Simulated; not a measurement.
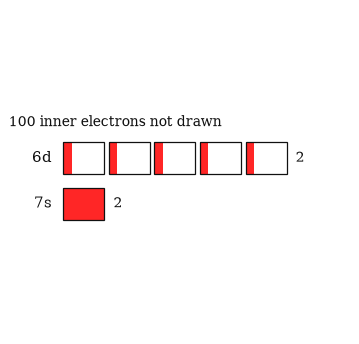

The outer shells as the input fills them: a box for each of the 2l + 1 orbitals, shaded by the share of the shell that is filled, with the electron count at the right.

**Atomic calculation, with input and output: Rf**

System: a free Rf atom in the configuration [Rn] 5f14 6d2 7s2 (6d3/2: 2).
Method: Dirac Kohn-Sham, Slater X-alpha with alpha = 0.667, spin-unpolarised, spherical densities, finite nucleus (the in-house radial solver).

Input:
```
Z 104
configuration [Rn] 5f14 6d2 7s2
relativity Dirac
functional xalpha 0.667
spin unpolarised
j_filling energy
nucleus finite rms 5.9532 fm
c 137.035999084
```

Energies in input and log are in hartree, lengths in bohr (the nuclear radius in fm).

Output:
```
1s1/2   1   2.0000       -5769.89657134
2s1/2   1   2.0000       -1131.95852847
2p1/2   1   2.0000       -1098.87103719
2p3/2   1   4.0000        -834.86757849
3s1/2   1   2.0000        -296.42193408
3p1/2   1   2.0000        -280.66396137
3p3/2   1   4.0000        -217.93159415
3d3/2   1   4.0000        -193.08152215
3d5/2   1   6.0000        -181.41829929
4s1/2   1   2.0000         -80.65654346
4p1/2   1   2.0000         -73.17420885
4p3/2   1   4.0000         -55.83997030
4d3/2   1   4.0000         -44.04913025
4d5/2   1   6.0000         -41.04923585
4f5/2   1   6.0000         -25.50080594
4f7/2   1   8.0000         -24.64819676
5s1/2   1   2.0000         -19.05328171
5p1/2   1   2.0000         -15.86382465
5p3/2   1   4.0000         -11.18917557
5d3/2   1   4.0000          -6.52553547
5d5/2   1   6.0000          -5.84325221
5f5/2   1   6.0000          -0.62524705
5f7/2   1   8.0000          -0.51568811
6s1/2   1   2.0000          -2.75465663
6p1/2   1   2.0000          -1.76201500
6p3/2   1   4.0000          -1.01340153
6d3/2   1   2.0000          -0.06037524
6d5/2   1   0.0000          -0.03080204
7s1/2   1   2.0000          -0.18037594
Etot -38683.38677804427
Ekin 51304.927850392894
Encl -103559.25425412477
Eh 14146.772782665284
Exc -575.8331569776781
err 6.259879112038945e-09
it 16
```

Orbitals:

```tsv
orbital	occupation	energy (eV)	⟨r⟩ (bohr)	outer maximum (bohr)
1s	2	−157006.9	0.01125	0.00636
2s	2	−30802.2	0.04628	0.0398
2p1/2	2	−29901.8	0.03663	0.0271
2p3/2	4	−22717.9	0.04864	0.0378
3s	2	−8066.1	0.1215	0.113
3p1/2	2	−7637.3	0.1130	0.104
3p3/2	4	−5930.2	0.1345	0.125
3d3/2	4	−5254.0	0.1151	0.0949
3d5/2	6	−4936.6	0.1211	0.100
4s	2	−2194.8	0.2614	0.251
4p1/2	2	−1991.2	0.2576	0.246
4p3/2	4	−1519.5	0.2979	0.285
4d3/2	4	−1198.6	0.2905	0.271
4d5/2	6	−1117.0	0.3018	0.281
4f5/2	6	−693.912	0.2827	0.233
4f7/2	8	−670.712	0.2880	0.237
5s	2	−518.466	0.5257	0.506
5p1/2	2	−431.677	0.5386	0.514
5p3/2	4	−304.473	0.6223	0.590
5d3/2	4	−177.569	0.6730	0.620
5d5/2	6	−159.003	0.7009	0.643
6s	2	−74.958	1.146	1.05
6p1/2	2	−47.947	1.263	1.13
6p3/2	4	−27.576	1.547	1.35
5f5/2	6	−17.014	0.9325	0.736
5f7/2	8	−14.033	0.9641	0.752
7s	2	−4.908	3.348	2.78
6d3/2	2	−1.643	2.783	1.89
6d5/2	0	−0.838	3.232	2.07
```

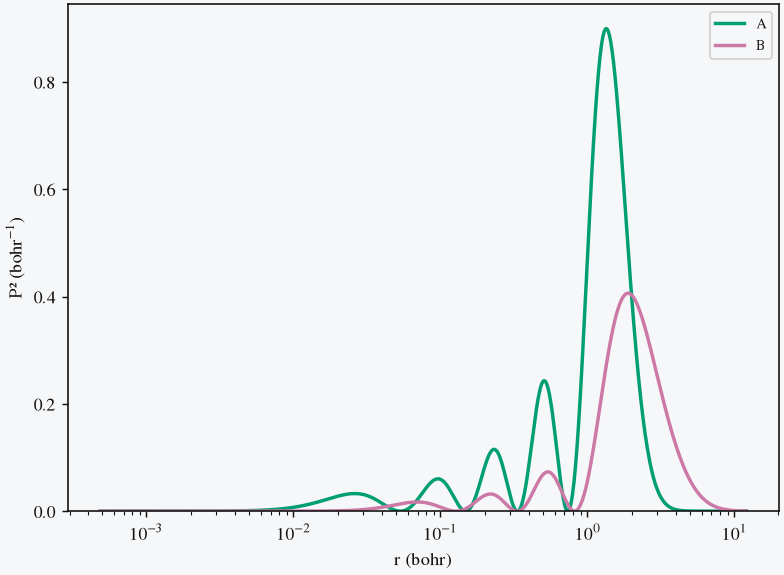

The radial probability densities P² (large components) of 6d3/2 and 6p3/2. A is 6p3/2; B is 6d3/2. 6p3/2: outer maximum at 1.35 bohr, ⟨r⟩ = 1.55 bohr, 4 nodes, eigenvalue −27.6 eV; 6d3/2: outer maximum at 1.89 bohr, ⟨r⟩ = 2.78 bohr, 3 nodes, eigenvalue −1.64 eV.

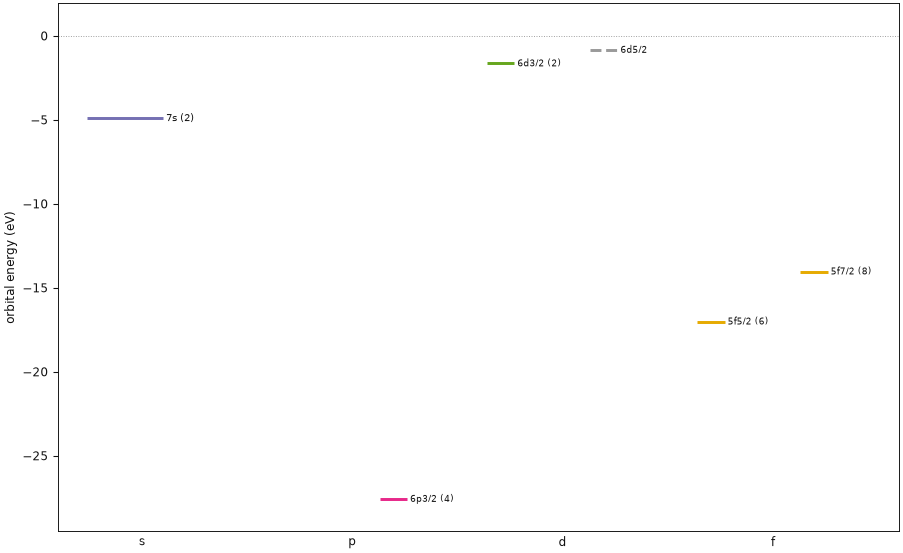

The outer levels are drawn by angular momentum (occupations in brackets, the lower j at the left of each column, empty levels dashed). The highest occupied level is 6d3/2 at −1.64 eV. The highest 4 occupied levels, from the top down, are 6d3/2 (−1.64 eV), 7s (−4.91 eV), 5f7/2 (−14.0 eV), 5f5/2 (−17.0 eV). The lowest empty level drawn is 6d5/2 at −0.838 eV. Spin-orbit splittings: 6d 0.805 eV, 5f 2.98 eV.

Key numbers:

| quantity | value |
| --- | --- |
| outcome | converged |
| total energy | −38683.3868 hartree |
| kinetic energy | 51304.9279 hartree |
| electron–nucleus energy | −103559.2543 hartree |
| Hartree energy | 14146.7728 hartree |
| exchange–correlation energy | −575.833157 hartree |
| radius at density 0.001 e/bohr³ | 5.00 bohr |
| SCF iterations | 16 |
| hardware | 1 CPU thread, shared host |

The run behind this needed 0.21 s of wall time on one thread (processor not recorded).
